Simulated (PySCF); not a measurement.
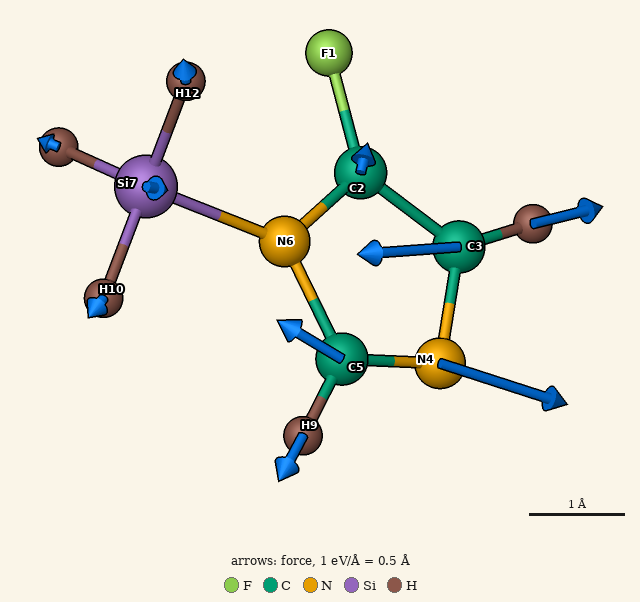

Starting geometry of C3H5FN2Si with the computed forces as blue arrows. The picture is a ball-and-stick view, seen at a tilt.

The start comes from GFN2-xTB. Its atoms were then displaced at random by about 0.01 Å.

Computed with PBE0-D3(BJ)/def2-SVP geometry optimisation, gas phase in PySCF 2.14.0, density-fitted response routines. 

> What follows when this structure is relaxed?

It isn't relaxed: the largest force vector, on an N atom, is 3.23 eV/Å. The final displacements follow the starting forces only in part (cosine between the two patterns 0.39). The largest move after the best rigid fit is that of an H atom, 0.10 Å. Largest moves by element: H 0.10 Å, F 0.08 Å, N 0.05 Å, C 0.04 Å, Si 0.01 Å. Near-neighbour distances that change, for instance: C–H 1.041 → 1.088 Å, C–N 1.261 → 1.302 Å, H–Si 1.454 → 1.486 Å, C–N 1.361 → 1.372 Å. Bond angles that change, for instance: N–Si–H 105.8° → 109.5°, C–C–N 105.3° → 108.4°, N–Si–H 106.3° → 109.4°. After 5 geometry steps the energy has fallen by 19.7 kJ/mol.

Timing: the PBE0-D3(BJ)/def2-SVP geometry optimisation behind this (12 atoms in its input) took 63 s (wall time) on one thread of Arm Neoverse N1, with a peak memory of 0.49 GiB. The host was shared with other jobs, which can slow a run.
